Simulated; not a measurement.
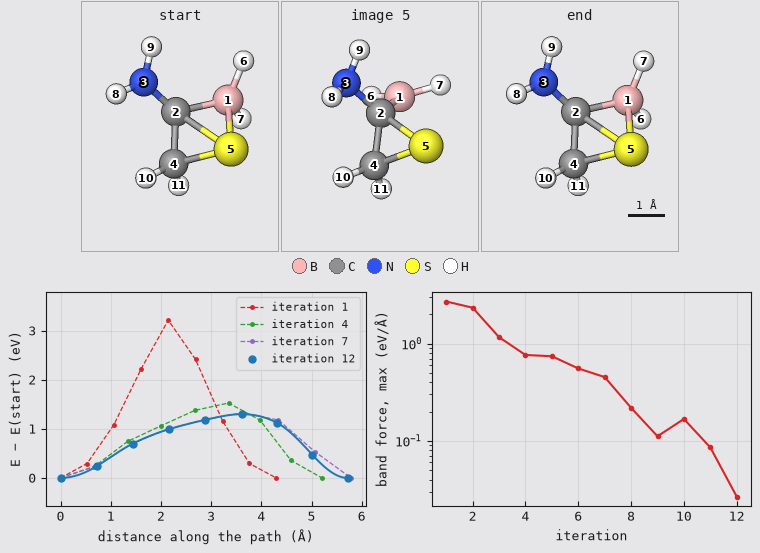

A search for the minimum-energy path of C₂H₆BNS by the nudged elastic band. Images are numbered from 0 (start) to 8 (end). The plot follows the band through its iterations. Style: ball-and-stick. Shown at a tilt.

Computed with RKS PBE/def2-SVP. Settings: 7 movable images; climbing image; force threshold 0.05 eV/Å; iteration limit 60; starting path by straight interpolation.

Q: Judge this run.

A: The run is converged, with reservations. The band converged in 12 iterations. The largest component of the band force went from 2.7 to 0.027 eV/Å. The climbing image converged on the top of the path. Its curvatures weren't checked. The straight starting path can push atoms close together and costs iterations. The first iteration put the highest image at 3.21 eV. The barrier is about 1.30 eV in both directions, with image 5 at the top; the ends have the same energy.

Cost: 90 s on 2 threads of Intel(R) Xeon(R) 6975P-C (Granite Rapids) (shared host), peak memory 0.15 GiB.
